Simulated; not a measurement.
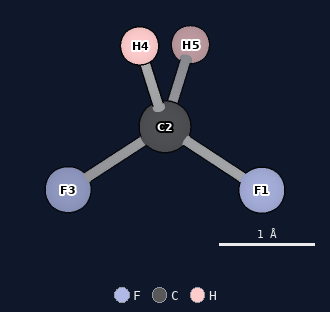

*The input geometry (ball-and-stick view, seen at an oblique angle; atoms are numbered from 1 in the order of the input).*

Bond lengths as drawn: C–F 1.27 Å and C–H 1.18 Å.

Single-point calculation, with input and output: CH2F2 (charge +1)

CH2F2, charge +1, multiplicity 2, computed with PBE/def2-TZVPP, UKS.

The geometry was optimised with PBE0/def2-SVP.

**Input**
```yaml
crystal:
  periodic: [false, false, false]
  atoms:
    - {symbol: F, position_ang: [-1.056442, 0.189116, 0.726123]}
    - {symbol: C, position_ang: [0.009831, -0.012489, 0.068683]}
    - {symbol: F, position_ang: [1.073542, -0.175503, 0.740811]}
    - {symbol: H, position_ang: [-0.125078, -0.834191, -0.765648]}
    - {symbol: H, position_ang: [0.148046, 0.759467, -0.811369]}
basis:
  gaussian: {orbitals: def2-TZVPP}
total_charge: 1
magnetization: {spin_polarized: true, initial_magnetization: 1}
hamiltonian: {xc: {name: PBE}}
```

Launched with:
```bash
dft run molecule.yaml --threads 1 --pin off --max-ram 3480MiB --events-out events.jsonl --progress --plain --runs-dir runs
```

**The program's output**
```
Functional definition: PBE
  name "PBE"
  parameter kappa = 0.804
  parameter beta = 0.06672455060314922
  exchange = pbe_x(kappa = kappa, mu = beta*pi^2/3)
  correlation = pbe_c(beta = beta)
610 factors; their error is unknown
mean field evaluation 1: about -6479.2498 eV, gradient 5.4e1 eV
mean field evaluation 2: about -6451.0148 eV, gradient 1.0e2 eV
mean field evaluation 4: about -6487.2269 eV, gradient 7.7e0 eV
mean field evaluation 8: about -6487.4472 eV, gradient 2.1e-1 eV
mean field evaluation 16: about -6487.4358 eV, gradient 4.1e-3 eV
mean field -6487.43576274 eV, -238.4088669388 hartree, gradient 4.8e-6 eV, S^2 0.752021; 0 other end points of the search recorded, 0 dependent functions left out
reference -6487.43578712 eV, -238.4088678346 hartree; 13, 12 occupied and 108, 109 virtual orbitals, 610 factors
Total energy: -6487.43578712 eV, -238.4088678346 hartree
```

**Key numbers**

- outcome: converged
- total energy: −238.408868 hartree
- basis functions: 121
- ⟨S²⟩: 0.752
- SCF solution under orbital rotations: stable
- hardware: 1 thread of Arm Neoverse V2, 24 GiB of memory available, shared host
- wall time: 2.2 s
- peak memory: 0.12 GiB
